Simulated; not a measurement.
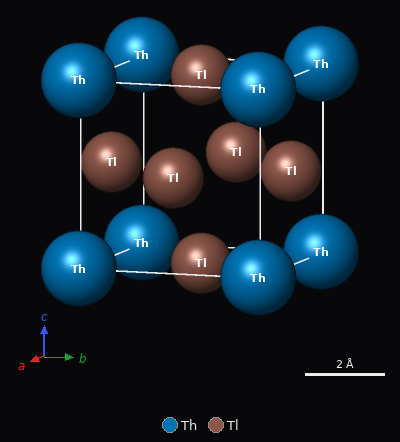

Fig. 1: The structure as given in the input (spheres-only view of the cell of the calculation, set on other vectors, seen slightly off an axis).

## Run report: ThTl3, single-point calculation

The run: single-point calculation of ThTl3 (Pm, 4 atoms in the cell). Method and program: DFT PBE, scalar-relativistic, plane waves, PAW, no spin polarisation.

The structure was built on a prototype by a generator; it need not be a known phase. Figures and captions count atoms from 1; the log counts them from 0 in places.

## The program's output
```
Engine: dft, x86_64-unknown-linux-gnu
Pseudopotentials: kind: paw
Pseudopotential: Th, paw, valence charge 12, recommended cutoff 420 eV (normal), Th.paw
Pseudopotential: Tl, paw, valence charge 13, recommended cutoff 420 eV (normal), Tl.paw
Functional definition: PBE
  parameter kappa = 0.804
  parameter beta = 0.06672455060314922
  exchange = pbe_x(kappa = kappa, mu = beta*pi^2/3)
  correlation = pbe_c(beta = beta)
Crystal: 4 atoms, lattice volume = 113.407 Å³
Basis set: ecut = 420 eV, 2205 PW (Γ), exchange–correlation on 72×72×72 points (8 copies of the dense FFT grid, shifted against one another)
Bands: 31, of which v1, the nominal top of the filled ones, is band 26 counted from 1 (25 counted from 0)
Symmetry: 2 space group operations
Space group: Pm (ITA 6), of the structure as read, at distance tolerance 4.8e-5 Å
k-points: 170 of 512 (time reversal used)
Non-local potential: Th, projectors of the file, l = 0: 3, l = 1: 2, l = 2: 2, l = 3: 3
Non-local potential: Tl, projectors of the file, l = 0: 2, l = 1: 2, l = 2: 2, l = 3: 1
PAW form: soft (Blöchl's): semilocal exchange-correlation on the pseudo side does not see the compensation charge
PAW one-centre angular grid: Th, 590 points (default); XC on 64 Gauss nodes
PAW one-centre angular grid: Tl, 590 points (default); XC on 64 Gauss nodes
Initial density: superposition of atomic densities (neutral atoms: chi_scale 0, normalization atom), corrected by the library's trained network
Initial wavefunctions: pseudopotential atomic-orbital guess
Functional: x = pbe(κ = 0.804, μ = 0.2195149727645171), c = pbe(β = 0.06672455060314922)
SCF iter   1: F=—  HF=-47566.643921 eV  |F-HF|=—  |Δ(HF+E_count)|=         —  Δρ=1.89e-3  dr2=4.79e-3  ethr=1.77e-3  ⟨swp⟩=4.9  Hψ=20826  notcnv=0
preconditioner: auto → Kerker (q_TF=auto, 2.388 Å⁻¹)  [metal: Δε(μ)=0.015 eV  Ē_g=11.343 eV  σ=0.150 eV  W_gap=0.05  n_scr=26 (ndim 8)  ℏωp=24.4 eV  f_vac=0.000  D(μ)=3.06/eV (n_scr^D=18)]
SCF iter   2: F=—  HF=-47566.643159 eV  |F-HF|=—  |Δ(HF+E_count)|=   7.62e-4  Δρ=1.15e-3  dr2=2.21e-3  ethr=9.40e-6  ⟨swp⟩=2.0  Hψ=10164  notcnv=0
SCF iter   3: F=—  HF=-47566.643223 eV  |F-HF|=—  |Δ(HF+E_count)|=   6.42e-5  Δρ=1.81e-4  dr2=8.63e-5  ethr=4.33e-6  ⟨swp⟩=2.0  Hψ=6328  notcnv=0
SCF iter   4: F=—  HF=-47566.643217 eV  |F-HF|=—  |Δ(HF+E_count)|=   5.71e-6  Δρ=6.40e-5  dr2=5.54e-6  ethr=1.69e-7  ⟨swp⟩=2.0  Hψ=6404  notcnv=0
SCF iter   5: F=—  HF=-47566.643219 eV  |F-HF|=—  |Δ(HF+E_count)|=   2.06e-6  Δρ=1.65e-5  dr2=5.27e-7  ethr=1.09e-8  ⟨swp⟩=2.0  Hψ=6423  notcnv=0
SCF iter   6: F=-47566.643219 eV  HF=-47566.643219 eV  |F-HF|=1.21e-8  |Δ(HF+E_count)|=   1.96e-7  Δρ=5.00e-6  dr2=4.19e-8  ethr=1.96e-10  ⟨swp⟩=11.7  Hψ=41273  notcnv=0
SCF 1 converged in 6 iterations: F = -47566.643219 eV  dr2 = 4.19e-8
  greatest PAW one-centre occupation: 0.978 electrons in one spin orbital (limit 2), on the Th atom at site 0 (counted from 0), in its partial waves of l = 0
SCF converged after 6 iterations
Free energy (F): -47566.643219 eV
Harris-Foulkes:  -47566.643219 eV  (|F-HF|=1.21e-8)
Internal energy: -47566.608608 eV  (E = F + TS)
E sigma→0 (E₀):  -47566.625913 eV
Entropy (-TS):   -0.034612 eV (-8.653 meV/atom)
Fermi energy:    12.578578 eV
--- Per-component energies (eV) ---
  E_band       = 61.154114
  E_kinetic    = 1228.106598
  E_local      = -2899.691047  (includes V_loc(G=0)·N_el)
  E_nonlocal   = 1108.132685
  E_hartree    = 1049.384705
  E_xc         = -1079.509594
  E_vxc        = -602.849348  (∫ρ·V_xc dr)
  E_paw        = -42545.189651  (= ΣΔE_a)
  E_vpaw       = -871.310858  (= ΣTr[D̂ρ^β])
  E_aug_tail   = 0.000101  (compensation charges beyond the density's cutoff)
  E_ewald      = -4427.842405
  E_smearing   = -0.034612  (= −TS)
  E_closure    = 0.000000  (closes the sum)
  Σ components = -47566.643219   (vs F -47566.643219, Δ=0.00e0)
--- Forces (eV/Å), atoms counted from 1 ---
  atom   1  Th    -0.41684964    -0.08773657     0.00000000
  atom   2  Tl     0.62463355    -0.05183539     0.00000000
  atom   3  Tl    -0.09960615    -0.01949123     0.00000000
  atom   4  Tl    -0.10820605     0.15905589     0.00000000
  max |Σ_I F_I| component: 2.83e-5 eV/Å
--- Stress (GPa, compression-positive) ---
        0.791371      -0.193551       0.000000
       -0.193551       0.239273       0.000000
        0.000000       0.000000       0.180345
  P = ⅓ Tr σ = 0.4037 GPa (4.037 kbar)
--- Band table (eV; the first three rows and the last of 170) ---
  k-point 0: bands = ["-27.7153", "-5.5636", "-5.5627", "-5.5621", "0.6735", "0.6801", "0.6895", "0.6971", "0.8851", "0.9028", "1.1352", "1.1355", "1.1580", "1.3180", "1.3405", "1.5363", "1.5808", "1.5903", "1.5909", "2.9210", "8.2444", "8.3333", "11.3638", "11.3744", "11.3752", "13.3300", "13.3349", "13.3438", "14.0558", "14.4923", "14.5104"]
  k-point 1: bands = ["-27.7151", "-5.5837", "-5.5652", "-5.5638", "0.6835", "0.6940", "0.7236", "0.7279", "0.8999", "0.9248", "1.1154", "1.1495", "1.1769", "1.3021", "1.3376", "1.5155", "1.5432", "1.5584", "1.5945", "3.0583", "7.8579", "8.3652", "11.3171", "11.3508", "11.6163", "13.0240", "13.2398", "13.2556", "14.0540", "14.3203", "14.3321"]
  k-point 2: bands = ["-27.7146", "-5.6328", "-5.5696", "-5.5681", "0.7040", "0.7529", "0.8074", "0.8118", "0.9342", "0.9886", "1.0880", "1.1748", "1.2069", "1.2479", "1.3340", "1.4408", "1.4479", "1.4926", "1.5945", "3.4582", "6.9538", "8.5007", "11.2544", "11.2657", "12.0828", "12.3576", "13.1277", "13.1490", "14.0481", "14.2419", "14.2453"]
  k-point 169: bands = ["-27.7117", "-5.6332", "-5.6323", "-5.6315", "0.7961", "0.8005", "0.8093", "0.8510", "0.9411", "0.9917", "0.9918", "1.1669", "1.2101", "1.2120", "1.2190", "1.2381", "1.5246", "1.5247", "1.5611", "6.4635", "6.4949", "6.5441", "9.4367", "11.1365", "11.1755", "11.1789", "13.9276", "13.9583", "13.9603", "14.0554", "14.0558"]
```

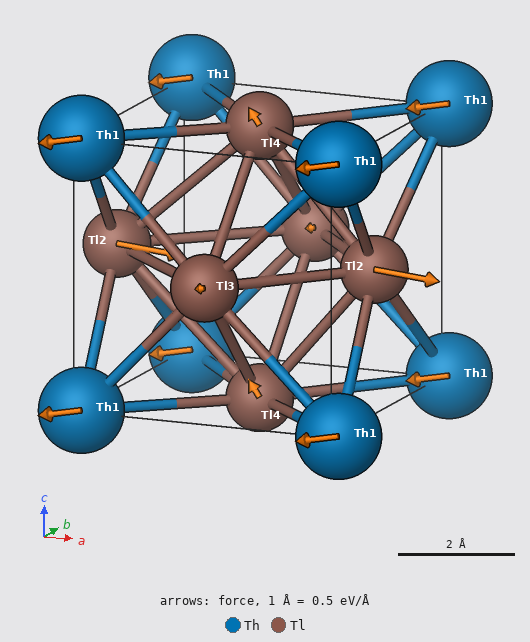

Fig. 2: Forces on the atoms as orange arrows (ball-and-stick view of the cell of the calculation, set on other vectors, seen at an oblique angle; atoms are numbered from 1 in the order of the input). The largest act on Tl2 (0.63 eV/Å); Th1 (0.43 eV/Å); Tl4 (0.19 eV/Å). The geometry is not a stationary point of this energy.

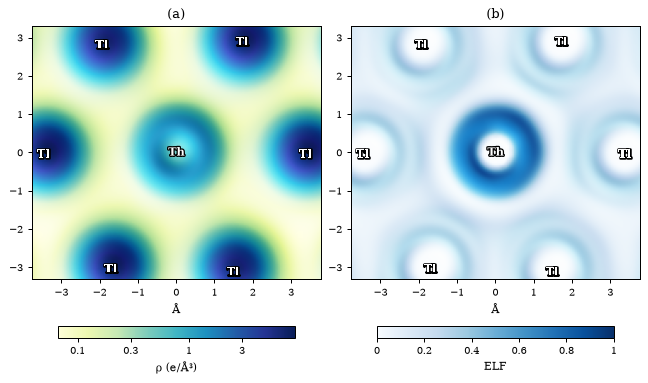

Fig. 3: (a) valence electron density; (b) ELF on the (111) plane of the conventional cell. The section cuts through Th and Tl sites. Tl–Tl (3.19 Å): ρ is about 0.18 e/Å³ halfway; the ELF is about 0.20 at the midpoint (no localised pair between them). Th–Tl (3.35 Å): ρ at the midpoint is about 0.18 e/Å³; the ELF is about 0.25 at the midpoint (no localised pair between them). Tl–Tl (3.24 Å): the density is about 0.16 e/Å³ at the midpoint; the ELF is about 0.20 at the midpoint (no localised pair between them). Tl–Tl (3.38 Å): the density is about 0.14 e/Å³ at the midpoint; the ELF is about 0.20 at the midpoint; no localised pair between them. Th–Tl (3.42 Å): ρ is about 0.16 e/Å³ halfway; the ELF is about 0.20 at the midpoint; no shared electron pair. Away from the nuclei the density in this plane falls to 0.07 e/Å³ at its lowest. The strong features right at Th lie inside the PAW spheres (semicore, d or f shells) and say nothing about bonding. The fields are those of the smooth PAW valence density.

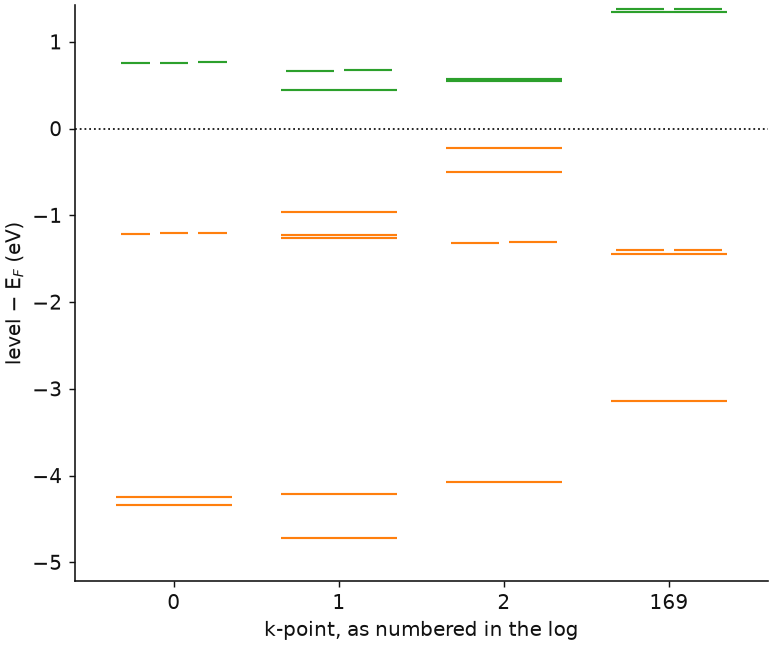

Fig. 4: Kohn–Sham levels near the Fermi level (dotted) at the few k-points that the log prints; levels within 0.02 eV of each other stand side by side. The system is metallic on the full mesh.

This output came from the following input.

## Input file
```yaml
crystal:
  lattice:
    - [4.8403911975, 0.0, 0.0]
    - [0.0, 4.8403911975, 0.0]
    - [0.0, 0.0, 4.8403911975]
  atoms:
    - { symbol: Th, position: [0.0290371852, 0.0072592963, 0.0] }
    - { symbol: Tl, position: [-0.0474341826, 0.501808443, 0.5] }
    - { symbol: Tl, position: [0.5072337719, 0.501808443, 0.0] }
    - { symbol: Tl, position: [0.5072337719, -0.0118585457, 0.5] }
basis:
  ecutwfc: 420
kpoints:
  mp_grid: { grid: [8, 8, 8] }
hamiltonian:
  xc: pbe
scf:
  occupations: { method: gaussian, width: 0.15 }
output:
  forces: true
  stress: true
  eigenvalues: true
  write_density: true
  write_potential: true
  elf: true
  volumetric_format: npy
```

Run as:
```bash
dft run input.yaml --threads 4 --pin off --max-ram 10240MiB --backend cpu --events-out ev --progress --plain --runs-dir out
```

## Summary

```tsv
quantity	value
outcome	converged
space group (tolerance 0.01 Å)	Pm (6)
electrons treated	51
free energy	−47566.6432 eV
Fermi energy	12.579 eV
gap on the k-point mesh	none (metallic)
pressure	0.40 GPa
largest force (length of the vector)	0.627 eV/Å
hardware	4 threads of Intel Xeon @ 2.50GHz (Skylake/Cascade Lake), 12 GiB of memory available, shared host
wall time	16 s (CPU time 62 s)
peak memory	0.78 GiB
```

## Notes

Spin–orbit coupling is left out, which matters for Th and Tl.
